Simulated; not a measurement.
# WCl2: a trial structure relaxed

Where does this trial cell of WCl2 go when cell and atoms are let free?

Method: DFT PBE, scalar-relativistic, plane waves, PAW.

2 further runs of the same task are left out: 1 that didn't finish, 1 set aside as unsound or not needed.

## (1) The structure to begin with

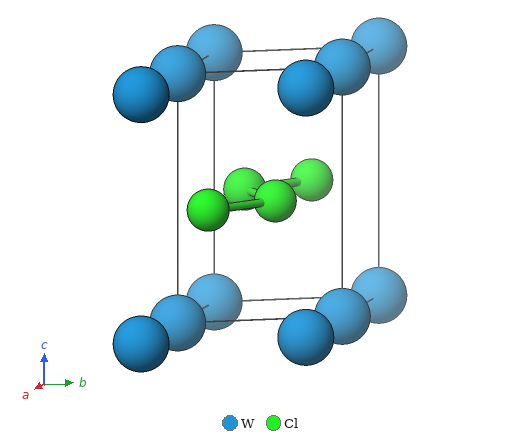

Start, viewed slightly off an axis; tungsten blue, chlorine green. 2×1×1 cells are drawn. Atoms on the faces are drawn again on the opposite ones.

Structure file:

```
CELL_PARAMETERS angstrom
3.90161 0.00000 0.00000
-1.95081 3.37890 0.00000
0.00000 0.00000 5.66718
ATOMIC_POSITIONS crystal
W 0.00000 0.00000 0.00000
Cl 0.33333 0.66667 0.50000
Cl 0.66667 0.33333 0.50000
```

A structure generator made this guess: random cell by space group and Wyckoff sites (P6/mmm, No. 191). Lengths come from tabulated atomic sizes and are only a guess.

## (2) The guess as it stands, on a coarse mesh

The input, input.yaml:

```yaml
crystal:
  lattice:
    - [3.90161374, 0.0, 0.0]
    - [-1.95080687, 3.37889661, 0.0]
    - [0.0, 0.0, 5.66717916]
  atoms:
    - { symbol: W, position: [0.0, 0.0, 0.0] }
    - { symbol: Cl, position: [0.33333333, 0.66666667, 0.5] }
    - { symbol: Cl, position: [0.66666667, 0.33333333, 0.5] }
basis:
  ecutwfc: 420
kpoints:
  mp_grid: { grid: [6, 6, 4] }
hamiltonian:
  xc: pbe
scf:
  occupations: { method: gaussian, width: 0.1 }
  lower_state_search: "off"
output:
  forces: true
  stress: true
  eigenvalues: true
```

Started as:

```bash
$ dft run input.yaml --threads 1 --pin off --max-ram 2560MiB --backend cpu --events-out ev --progress --plain --runs-dir out
```

Log, shortened:

```text
[...]
SCF converged after 8 iterations
Free energy (F): -12533.438489 eV
[...]
E sigma→0 (E₀):  -12533.414502 eV
Entropy (-TS):   -0.047974 eV (-15.991 meV/atom)
Fermi energy:    7.305999 eV
[...]
--- Forces (eV/Å), atoms counted from 1 ---
  atom   1  W     -0.00000000     0.00000000     0.00000000
  atom   2  Cl    -0.00000000    -0.00000000     0.00000000
  atom   3  Cl     0.00000000     0.00000000     0.00000000
[...]
--- Stress (GPa, compression-positive) ---
        8.194139      -0.000000       0.000000
       -0.000000       8.194139       0.000000
        0.000000       0.000000      -4.339097
  P = ⅓ Tr σ = 4.0164 GPa (40.164 kbar)
--- Band table (eV; the first three rows and the last of 21) ---
  k-point 0: bands = ["-67.4423", "-31.6907", "-31.5118", "-31.5118", "-11.8659", "-5.4409", "0.1976", "0.1976", "0.9306", "3.8701", "5.6606", "5.6606", "5.9387", "6.9271", "7.1399", "7.1399", "7.6415", "7.6415"]
[...]
```

It took 0.89 s on 1 thread of Intel Xeon 6975P-C (Granite Rapids), shared host; peak memory 0.36 GiB.

Read-out: pressure 4.0 GPa, largest force 0.00 eV/Å, gap on this mesh none (metal). A cheap, loose relaxation comes first.

## (3) Rough relaxation on the coarse mesh

Changes to input.yaml since step 2:

```diff
@@ -22 +22,9 @@
   eigenvalues: true
+  populations: true
+magnetization:
+  spin_polarized: true
+relax:
+  adjacent_minimum: "off"
+  f_tol: 0.04
+  max_steps: 70
+  cell: { stress_tol: 0.4 }
```

Started as:

```bash
$ dft run input.yaml --threads 1 --pin off --max-ram 2560MiB --backend cpu --events-out ev --progress --plain --runs-dir out
```

Log:

```text
Warning: RAYON_NUM_THREADS=1 ignored (pool sized by the plan → 1); use --threads N
band count auto-derived: 20 (N_el = 28.0; filled up to band 14; 18 by the electrons, moments and atoms)
Engine: dft, x86_64-unknown-linux-gnu
Pseudopotentials: kind: paw
Pseudopotential: W, paw, valence charge 14, recommended cutoff 420 eV (normal), W.paw
Pseudopotential: Cl, paw, valence charge 7, recommended cutoff 420 eV (normal), Cl.paw
Functional definition: PBE
  parameter kappa = 0.804
  parameter beta = 0.06672455060314922
  exchange = pbe_x(kappa = kappa, mu = beta*pi^2/3)
  correlation = pbe_c(beta = beta)
Crystal: 3 atoms, lattice volume = 74.711 Å³
Basis set: ecut = 420 eV, 1507 PW (Γ), exchange–correlation on 54×54×80 points (8 copies of the dense FFT grid, shifted against one another)
Bands: 20, of which v1, the nominal top of the filled ones, is band 14 counted from 1 (13 counted from 0)
Symmetry: 24 space group operations
Space group: P6/mmm (ITA 191), of the structure as read, at distance tolerance 4.2e-5 Å
k-points: 21 of 144
Non-local potential: W, projectors of the file, l = 0: 3, l = 1: 2, l = 2: 2, l = 3: 1
Non-local potential: Cl, projectors of the file, l = 0: 2, l = 1: 2, l = 2: 2
PAW form: soft (Blöchl's): semilocal exchange-correlation on the pseudo side does not see the compensation charge
PAW one-centre angular grid: W, 590 points (default); XC on 64 Gauss nodes
PAW one-centre angular grid: Cl, 110 points (default); XC on 64 Gauss nodes
Initial density: superposition of atomic densities (chi_scale 0.1, normalization cell, long waves kept (reshape's long-wave potential 0.09 eV rms))
Initial wavefunctions: pseudopotential atomic-orbital guess
Functional: x = pbe(κ = 0.804, μ = 0.2195149727645171), c = pbe(β = 0.06672455060314922)
SCF iter   1: F=—  HF=-12538.551184 eV  |F-HF|=—  |Δ(HF+E_count)|=         —  Δρ=8.36e-2 (↑8.36e-2 ↓8.36e-2)  dr2=8.48e1  dr2_m=0.00e0  M=0.000 μB ∫|m|=0.000 μB  β_m=0.30  ethr=3.10e-3  ⟨swp⟩=5.5  Hψ=1868  notcnv=0
preconditioner: auto → Kerker (q_TF=auto, 2.317 Å⁻¹)  [metal: Δε(μ)=0.006 eV  Ē_g=7.140 eV  σ=0.100 eV  W_gap=0.03  n_scr=22 (ndim 8)  ℏωp=19.2 eV  f_vac=0.000  D(μ)=9.47/eV (n_scr^D=122)]
spin=Collinear: Kerker preconditioning applied to the charge; magnetization (m = ρ↑ − ρ↓) channel mixes plain (no charge-response kernel on spin).
SCF iter   2: F=—  HF=-12533.959671 eV  |F-HF|=—  |Δ(HF+E_count)|=    4.59e0  Δρ=2.44e-2 (↑2.44e-2 ↓2.44e-2)  dr2=2.80e0  dr2_m=0.00e0  M=0.000 μB ∫|m|=0.000 μB  β_m=0.28  ethr=3.10e-3  ⟨swp⟩=3.0  Hψ=1050  notcnv=0  defer=12
SCF iter   3: F=—  HF=-12529.765420 eV  |F-HF|=—  |Δ(HF+E_count)|=    4.19e0  Δρ=9.30e-2 (↑9.30e-2 ↓7.70e-2)  dr2=3.76e0  dr2_m=4.79e0  M=6.831 μB ∫|m|=6.831 μB  ethr=3.10e-3  ⟨swp⟩=2.3  Hψ=684  notcnv=0  defer=4
Mixer restart at iter 3: flushing history
SCF iter   4: F=—  HF=-12534.543787 eV  |F-HF|=—  |Δ(HF+E_count)|=         —  Δρ=2.51e-2 (↑2.51e-2 ↓2.19e-2)  dr2=9.06e-1  dr2_m=2.61e-1  M=5.287 μB ∫|m|=5.289 μB  β_m=0.28  ethr=3.10e-3  ⟨swp⟩=4.0  Hψ=2436  notcnv=0  defer=20
SCF iter   5: F=—  HF=-12534.553602 eV  |F-HF|=—  |Δ(HF+E_count)|=   9.82e-3  Δρ=1.98e-2 (↑1.95e-2 ↓1.98e-2)  dr2=2.94e-1  dr2_m=2.09e-1  M=5.022 μB ∫|m|=5.023 μB  β_m=0.64  ethr=3.10e-3  ⟨swp⟩=1.3  Hψ=1187  notcnv=0  defer=29
SCF iter   6: F=—  HF=-12534.714625 eV  |F-HF|=—  |Δ(HF+E_count)|=   1.61e-1  Δρ=6.16e-3 (↑6.16e-3 ↓3.88e-3)  dr2=3.26e-1  dr2_m=3.96e-3  M=4.731 μB ∫|m|=4.740 μB  β_m=0.59  ethr=1.05e-3  ⟨swp⟩=2.0  Hψ=1407  notcnv=0  defer=34
SCF iter   7: F=—  HF=-12534.687820 eV  |F-HF|=—  |Δ(HF+E_count)|=   2.68e-2  Δρ=3.05e-3 (↑2.70e-3 ↓3.05e-3)  dr2=6.52e-2  dr2_m=2.13e-3  M=4.590 μB ∫|m|=4.615 μB  β_m=0.80  ethr=1.05e-3  ⟨swp⟩=1.5  Hψ=1211  notcnv=0  defer=35
SCF iter   8: F=—  HF=-12534.682027 eV  |F-HF|=—  |Δ(HF+E_count)|=   5.79e-3  Δρ=2.39e-3 (↑2.39e-3 ↓8.53e-4)  dr2=7.17e-3  dr2_m=9.56e-4  M=4.643 μB ∫|m|=4.646 μB  β_m=0.81  ethr=2.33e-4  ⟨swp⟩=2.0  Hψ=1086  notcnv=0  defer=35
SCF iter   9: F=—  HF=-12534.682548 eV  |F-HF|=—  |Δ(HF+E_count)|=   5.21e-4  Δρ=6.12e-4 (↑6.12e-4 ↓5.95e-4)  dr2=2.48e-3  dr2_m=9.40e-5  M=4.617 μB ∫|m|=4.622 μB  β_m=0.91  ethr=2.56e-5  ⟨swp⟩=1.9  Hψ=1054  notcnv=0  defer=35
SCF iter  10: F=—  HF=-12534.682923 eV  |F-HF|=—  |Δ(HF+E_count)|=   3.75e-4  Δρ=1.68e-4 (↑1.68e-4 ↓1.59e-4)  dr2=6.25e-5  dr2_m=8.59e-6  M=4.609 μB ∫|m|=4.613 μB  β_m=0.95  ethr=8.84e-6  ⟨swp⟩=2.1  Hψ=1002  notcnv=0  defer=35
SCF iter  11: F=—  HF=-12534.682960 eV  |F-HF|=—  |Δ(HF+E_count)|=   3.69e-5  Δρ=8.67e-5 (↑8.67e-5 ↓5.22e-5)  dr2=6.31e-6  dr2_m=2.43e-6  M=4.605 μB ∫|m|=4.609 μB  β_m=0.98  ethr=2.23e-7  ⟨swp⟩=2.1  Hψ=1242  notcnv=0  defer=35
SCF iter  12: F=—  HF=-12534.682966 eV  |F-HF|=—  |Δ(HF+E_count)|=   5.87e-6  Δρ=2.25e-5 (↑2.25e-5 ↓1.59e-5)  dr2=6.24e-7  dr2_m=1.74e-7  M=4.605 μB ∫|m|=4.609 μB  β_m=0.99  ethr=2.25e-8  ⟨swp⟩=2.0  Hψ=1302  notcnv=0  defer=35
iter 13 did not close the SCF: its close was put off until two iterations running show no level that it waits for move by more than its bar (scf_convergence_deferred on its scf_iter line)
SCF iter  13: F=-12534.682966 eV  HF=-12534.682966 eV  |F-HF|=2.12e-8  |Δ(HF+E_count)|=   1.84e-7  Δρ=3.89e-6 (↑3.89e-6 ↓3.07e-6)  dr2=4.20e-8  dr2_m=4.14e-9  M=4.604 μB ∫|m|=4.608 μB  β_m=0.99  ethr=3.57e-10  ⟨swp⟩=5.4  Hψ=3488  notcnv=0
iter 14 did not close the SCF: its close was put off until two iterations running show no level that it waits for move by more than its bar (scf_convergence_deferred on its scf_iter line)
SCF iter  14: F=-12534.682966 eV  HF=-12534.682966 eV  |F-HF|=8.73e-11  |Δ(HF+E_count)|=   5.29e-9  Δρ=1.09e-6 (↑1.09e-6 ↓4.76e-7)  dr2=1.07e-9  dr2_m=3.18e-10  M=4.604 μB ∫|m|=4.608 μB  β_m=1.00  ethr=1.50e-10  ⟨swp⟩=2.0  Hψ=2436  notcnv=0
SCF iter  15: F=-12534.682966 eV  HF=-12534.682966 eV  |F-HF|=2.00e-11  |Δ(HF+E_count)|=  7.46e-10  Δρ=2.47e-7 (↑2.47e-7 ↓2.47e-7)  dr2=1.45e-10  dr2_m=2.52e-11  M=4.604 μB ∫|m|=4.608 μB  ethr=3.81e-12  ⟨swp⟩=1.0  Hψ=2434  notcnv=0
the search or the solves at the SCF's close seem to have found levels that the self-consistency loop had missed (the run counts 1). By its estimate they hold under 1e-12 electrons; where the run keeps them, the occupations were computed again with them
SCF 1 converged in 15 iterations: F = -12534.682966 eV  dr2 = 1.45e-10
relax step   1: F+E_penalty+E_count = -12534.68296597 eV  Δ(F+E_penalty+E_count) = +0.000e0 eV  max|allowed force component| = 2.467e-17 eV/Å  Δτ_max = 0.0000 Å  P = +10.273 GPa  Ω = 74.711 Å³  (15 SCF iters, dr2 threshold 1.00e-7 eV, accepted)
[... from here on, the SCF cycles and remarks between the steps are left out ...]
relax step   2: F+E_penalty+E_count = -12535.23416138 eV  Δ(F+E_penalty+E_count) = -5.512e-1 eV  max|allowed force component| = 3.084e-17 eV/Å  Δτ_max = 0.0000 Å  P = +5.294 GPa  Ω = 81.047 Å³  energy of the carried Pulay correction = -4.653e-4 eV  (8 SCF iters, dr2 threshold 3.00e-7 eV, accepted)
relax step   3: F+E_penalty+E_count = -12535.64648845 eV  Δ(F+E_penalty+E_count) = -4.123e-1 eV  max|allowed force component| = 1.295e-16 eV/Å  Δτ_max = 0.0000 Å  P = +2.411 GPa  Ω = 86.254 Å³  energy of the carried Pulay correction = -7.883e-4 eV  (10 SCF iters, dr2 threshold 3.00e-7 eV, accepted)
relax step   4: F+E_penalty+E_count = -12536.08004921 eV  Δ(F+E_penalty+E_count) = -4.336e-1 eV  max|allowed force component| = 5.551e-17 eV/Å  Δτ_max = 0.0000 Å  P = +0.204 GPa  Ω = 88.943 Å³  energy of the carried Pulay correction = -8.893e-4 eV  (8 SCF iters, dr2 threshold 3.00e-7 eV, accepted)
relax step   5: F+E_penalty+E_count = -12536.41190112 eV  Δ(F+E_penalty+E_count) = -3.319e-1 eV  max|allowed force component| = 1.789e-16 eV/Å  Δτ_max = 0.0000 Å  P = -0.796 GPa  Ω = 87.789 Å³  energy of the carried Pulay correction = -7.338e-4 eV  (10 SCF iters, dr2 threshold 3.00e-7 eV, accepted)
relax step   6: F+E_penalty+E_count = -12536.79682193 eV  Δ(F+E_penalty+E_count) = -3.849e-1 eV  max|allowed force component| = 2.035e-16 eV/Å  Δτ_max = 0.0000 Å  P = -1.920 GPa  Ω = 85.690 Å³  energy of the carried Pulay correction = -5.132e-4 eV  (10 SCF iters, dr2 threshold 3.00e-7 eV, accepted)
relax step   7: F+E_penalty+E_count = -12537.21087327 eV  Δ(F+E_penalty+E_count) = -4.141e-1 eV  max|allowed force component| = 2.714e-16 eV/Å  Δτ_max = 0.0000 Å  P = -3.037 GPa  Ω = 82.728 Å³  energy of the carried Pulay correction = -2.278e-4 eV  (10 SCF iters, dr2 threshold 3.00e-7 eV, accepted)
relax step   8: F+E_penalty+E_count = -12537.63957180 eV  Δ(F+E_penalty+E_count) = -4.287e-1 eV  max|allowed force component| = 7.401e-17 eV/Å  Δτ_max = 0.0000 Å  P = -3.996 GPa  Ω = 79.040 Å³  energy of the carried Pulay correction = +1.189e-4 eV  (9 SCF iters, dr2 threshold 3.00e-7 eV, accepted)
relax step   9: F+E_penalty+E_count = -12538.08244844 eV  Δ(F+E_penalty+E_count) = -4.429e-1 eV  max|allowed force component| = 2.961e-16 eV/Å  Δτ_max = 0.0000 Å  P = -4.957 GPa  Ω = 75.217 Å³  energy of the carried Pulay correction = +4.902e-4 eV  (8 SCF iters, dr2 threshold 3.00e-7 eV, accepted)
relax step  10: F+E_penalty+E_count = -12538.56196042 eV  Δ(F+E_penalty+E_count) = -4.795e-1 eV  max|allowed force component| = 7.401e-17 eV/Å  Δτ_max = 0.0000 Å  P = -6.039 GPa  Ω = 69.618 Å³  energy of the carried Pulay correction = +1.025e-3 eV  (10 SCF iters, dr2 threshold 3.00e-7 eV, accepted)
relax step  11: F+E_penalty+E_count = -12539.00749858 eV  Δ(F+E_penalty+E_count) = -4.455e-1 eV  max|allowed force component| = 2.961e-16 eV/Å  Δτ_max = 0.0000 Å  P = -4.242 GPa  Ω = 63.943 Å³  energy of the carried Pulay correction = +1.605e-3 eV  (11 SCF iters, dr2 threshold 3.00e-7 eV, accepted)
relax step  12: F+E_penalty+E_count = -12539.18583797 eV  Δ(F+E_penalty+E_count) = -1.783e-1 eV  max|allowed force component| = 1.480e-16 eV/Å  Δτ_max = 0.0000 Å  P = -0.336 GPa  Ω = 58.136 Å³  energy of the carried Pulay correction = +2.240e-3 eV  (12 SCF iters, dr2 threshold 3.00e-7 eV, accepted)
relax step  13: F+E_penalty+E_count = -12539.11658941 eV  Δ(F+E_penalty+E_count) = +6.925e-2 eV  max|allowed force component| = 7.401e-17 eV/Å  Δτ_max = 0.0000 Å  P = +4.084 GPa  Ω = 54.657 Å³  energy of the carried Pulay correction = +2.569e-3 eV  (9 SCF iters, dr2 threshold 3.00e-7 eV, rejected (line search))
relax step  14: F+E_penalty+E_count = -12539.15262079 eV  Δ(F+E_penalty+E_count) = +3.322e-2 eV  max|allowed force component| = 5.798e-16 eV/Å  Δτ_max = 0.0000 Å  P = -3.126 GPa  Ω = 61.087 Å³  energy of the carried Pulay correction = +1.912e-3 eV  (12 SCF iters, rejected (line search))
relax step  15: F+E_penalty+E_count = -12539.20152038 eV  Δ(F+E_penalty+E_count) = -1.568e-2 eV  max|allowed force component| = 7.401e-17 eV/Å  Δτ_max = 0.0000 Å  P = +0.478 GPa  Ω = 57.418 Å³  energy of the carried Pulay correction = +2.303e-3 eV  (11 SCF iters, accepted)
relax step  16: F+E_penalty+E_count = -12539.20295351 eV  Δ(F+E_penalty+E_count) = -1.433e-3 eV  max|allowed force component| = 7.401e-17 eV/Å  Δτ_max = 0.0000 Å  P = -0.141 GPa  Ω = 57.889 Å³  energy of the carried Pulay correction = +2.250e-3 eV  (8 SCF iters, dr2 threshold 3.00e-7 eV, accepted)
relax step  17: F+E_penalty+E_count = -12539.23635475 eV  Δ(F+E_penalty+E_count) = -3.340e-2 eV  max|allowed force component| = 7.401e-17 eV/Å  Δτ_max = 0.0000 Å  P = +0.755 GPa  Ω = 57.889 Å³  stress off target by 1.23e0 GPa  SCF on the basis re-selected at this cell (its energy is not comparable with the rows above)  (8 SCF iters)
relax step  18: F+E_penalty+E_count = -12539.23913263 eV  Δ(F+E_penalty+E_count) = -2.778e-3 eV  max|allowed force component| = 1.480e-16 eV/Å  Δτ_max = 0.0000 Å  P = +0.174 GPa  Ω = 58.499 Å³  energy of the carried Pulay correction = -6.257e-5 eV  (9 SCF iters, dr2 threshold 3.00e-7 eV, accepted)
relax step  19: F+E_penalty+E_count = -12539.23919303 eV  Δ(F+E_penalty+E_count) = -6.040e-5 eV  max|allowed force component| = 1.480e-16 eV/Å  Δτ_max = 0.0000 Å  P = +0.175 GPa  Ω = 58.499 Å³  stress off target by 2.46e-1 GPa  SCF on the basis re-selected at this cell (its energy is not comparable with the rows above)  (3 SCF iters)
basis re-selected at this cell: Δ(F+E_penalty+E_count) = -6.040e-5 eV, ΔP = +0.000 GPa vs the last step (what re-selecting the basis moved, of the pressure what is left beyond the Pulay correction that the steps carried, after the strain that the cell walked since its last selection, with what the two solves' SCF thresholds leave and, on support functions, any second-order correction that the steps lacked; it is no measure of the basis error at this ecutwfc). This SCF's stress stands 2.46e-1 GPa from its target on what of the cell is left free (relax.cell.stress_tol is 4.00e-1 GPa) and its largest allowed force component is 1.48e-16 eV/Å (relax.f_tol is 4.00e-2 eV/Å): within both
SCF converged after 3 iterations
Magnetization: 2.6683 μB (15.3341 up, 12.6659 down)
Absolute magnetization: 2.7879 μB (∫|ρ↑−ρ↓|, with the PAW one-centre terms)
Spin contamination: 0.0807 ħ² per cell (⟨S²⟩ above its minimum at these occupations)
Per-site moments (μB) at R_I (Å): [(2.143831875967758, 1.2245853670695903), (-0.0246780820996613, 1.136027568912764), (-0.024678082099661304, 1.136027568912764)]
Free energy (F): -12539.239193 eV
Harris-Foulkes:  -12539.239193 eV  (|F-HF|=1.20e-8)
Internal energy: -12539.218288 eV  (E = F + TS)
E sigma→0 (E₀):  -12539.228740 eV
Entropy (-TS):   -0.020905 eV (-6.968 meV/atom)
Fermi energy:    10.479548 eV
--- Per-component energies (eV) ---
  E_band       = -204.711975
  E_kinetic    = 768.598348
  E_local      = -1302.523004  (includes V_loc(G=0)·N_el)
  E_nonlocal   = 61.923837
  E_hartree    = 432.078304
  E_xc         = -477.118867
  E_vxc        = -477.628792  (∫ρ·V_xc dr)
  E_paw        = -9881.308348  (= ΣΔE_a)
  E_vpaw       = -119.238981  (= ΣTr[D̂ρ^β])
  E_aug_tail   = 0.000126  (compensation charges beyond the density's cutoff)
  E_ewald      = -2140.868684
  E_smearing   = -0.020905  (= −TS)
  E_closure    = 0.000000  (closes the sum)
  Σ components = -12539.239193   (vs F -12539.239193, Δ=0.00e0)
--- Forces (eV/Å), atoms counted from 1 ---
  atom   1  W      0.00000000     0.00000000     0.00000000
  atom   2  Cl     0.00000000    -0.00000000     0.00000000
  atom   3  Cl     0.00000000     0.00000000     0.00000000
  max |Σ_I F_I| component: 5.55e-17 eV/Å
--- Stress (GPa, compression-positive) ---
        0.245935      -0.000000       0.000000
       -0.000000       0.245935       0.000000
        0.000000       0.000000       0.032154
  P = ⅓ Tr σ = 0.1747 GPa (1.747 kbar)
--- Band table (eV; the first three rows and the last of 42) ---
  k-point 0 ↑: bands = ["-64.5739", "-29.0933", "-29.0933", "-28.4292", "-6.8286", "-4.4327", "3.9955", "3.9955", "6.7858", "7.1194", "7.1194", "8.3389", "9.7079", "9.7201", "10.6594", "10.6594", "11.0914", "11.0914", "17.1430", "17.1430"]
  k-point 1 ↑: bands = ["-64.5641", "-29.0742", "-29.0742", "-28.6233", "-6.3513", "-4.0606", "4.6023", "4.6023", "5.1229", "6.7873", "6.7873", "7.7452", "9.0533", "10.0436", "10.0436", "10.8834", "10.8834", "11.3355", "17.4625", "17.4625"]
  k-point 2 ↑: bands = ["-64.5544", "-29.0549", "-29.0549", "-28.8121", "-5.7685", "-3.6258", "3.1281", "5.4882", "5.4882", "6.1551", "6.3639", "6.3639", "9.0424", "9.0424", "11.1100", "11.1100", "11.9618", "13.7217", "16.6914", "16.8688"]
  k-point 20 ↓: bands = ["-63.5248", "-27.7105", "-27.5094", "-27.5094", "-4.8937", "-4.8937", "4.5666", "4.7373", "4.7373", "6.5341", "6.5341", "9.6463", "10.8028", "11.3511", "11.3511", "12.1375", "12.1375", "14.6756", "16.1926", "17.3168"]
--- Relaxed structure (17 steps of the walk, 15 accepted, 2 SCFs on fresh bases) ---
  F+E_penalty+E_count = -12539.23919303 eV   max|allowed force component| = 1.480e-16 eV/Å   (the final SCF, on the basis selected at the relaxed cell)
  cell:  # Å, volume = 58.4988 Å³
    - [4.770078710680877, 1.858452583971612e-33, 0.0]
    - [-2.3850393553404383, 4.1310093415009606, 0.0]
    - [0.0, 0.0, 2.968691798956583]
  atoms:
    - { symbol: W, position: [-1.074492581164562e-34, -1.6622171106375048e-34, 0.0] }
    - { symbol: Cl, position: [0.3333333333333333, 0.6666666666666666, 0.5] }
    - { symbol: Cl, position: [0.6666666666666665, 0.3333333333333333, 0.5] }
--- Löwdin populations: 3 sites ---
  site symbol       q [e]    m [muB]
     0      W     13.2847     2.6898
     1     Cl      7.2707    -0.0311
     2     Cl      7.2707    -0.0311
  spilling = 0.006213 (of n_electrons = 28.000000)
```

Run time: 43 s. Hardware: 1 thread of Intel Xeon 6975P-C (Granite Rapids), shared host; peak memory 0.41 GiB.

The steps of the relaxation:

```
step  energy from step 1 (eV/cell)  largest force component (eV/Å)  pressure (GPa)  volume (Å³)
   1                        0.0000                          0.0000           10.27        74.71
   2                       -0.5512                          0.0000            5.29        81.05
   3                       -0.9635                          0.0000            2.41        86.25
   4                       -1.3971                          0.0000            0.20        88.94
   5                       -1.7289                          0.0000           -0.80        87.79
   6                       -2.1139                          0.0000           -1.92        85.69
   7                       -2.5279                          0.0000           -3.04        82.73
   8                       -2.9566                          0.0000           -4.00        79.04
   9                       -3.3995                          0.0000           -4.96        75.22
  10                       -3.8790                          0.0000           -6.04        69.62
  11                       -4.3245                          0.0000           -4.24        63.94
  12                       -4.5029                          0.0000           -0.34        58.14
  13                       -4.4336                          0.0000            4.08        54.66
  14                       -4.4697                          0.0000           -3.13        61.09
  15                       -4.5186                          0.0000            0.48        57.42
  16                       -4.5200                          0.0000           -0.14        57.89
  17                       -4.5534                          0.0000            0.75        57.89
  18                       -4.5562                          0.0000            0.17        58.50
  19                       -4.5562                          0.0000            0.17        58.50
```

Step 1 is the start. Steps 17, 19 each repeat the geometry before them on a plane-wave basis chosen anew, so the energy can jump there without any move. Steps 13, 14 were tried and not accepted.

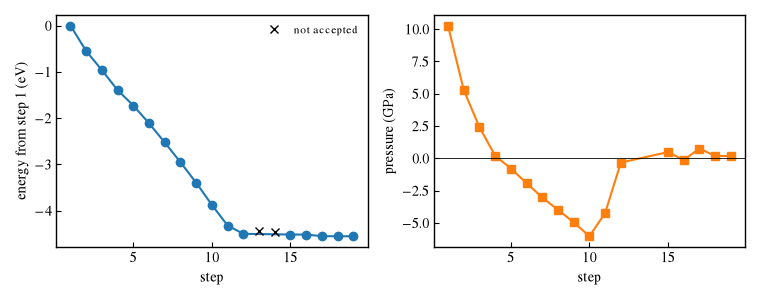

Energy and pressure along the relaxation.

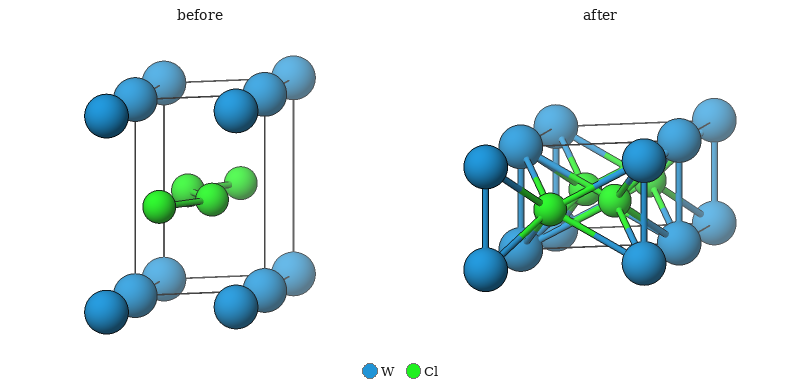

The structure before (left) and after (right) the relaxation, drawn at the same scale.

|  | before | after | change |
| --- | --- | --- | --- |
| a (Å) | 3.902 | 4.770 | +22.3 % |
| b (Å) | 3.902 | 4.770 | +22.3 % |
| c (Å) | 5.667 | 2.969 | -47.6 % |
| volume (Å³/atom) | 24.90 | 19.50 | -21.7 % |
| shortest distance (Å) | 2.253 | 2.754 | +22.3 % |
| space group (0.01 Å) | P6/mmm | P6/mmm | same |

The run keeps the 24 symmetry operations of the start, so it could not have lowered the symmetry.

Site by site:

| atom | moment in the atom's sphere (μB) | Löwdin electrons |
| --- | --- | --- |
| W1 | 2.14 | 13.28 |
| Cl2 | -0.02 | 7.27 |
| Cl3 | -0.02 | 7.27 |

The Löwdin counts miss 0.17 of the 28 electrons, which the atomic orbitals do not span, so they are no charges.

(Part 1 of 2 ends here.)
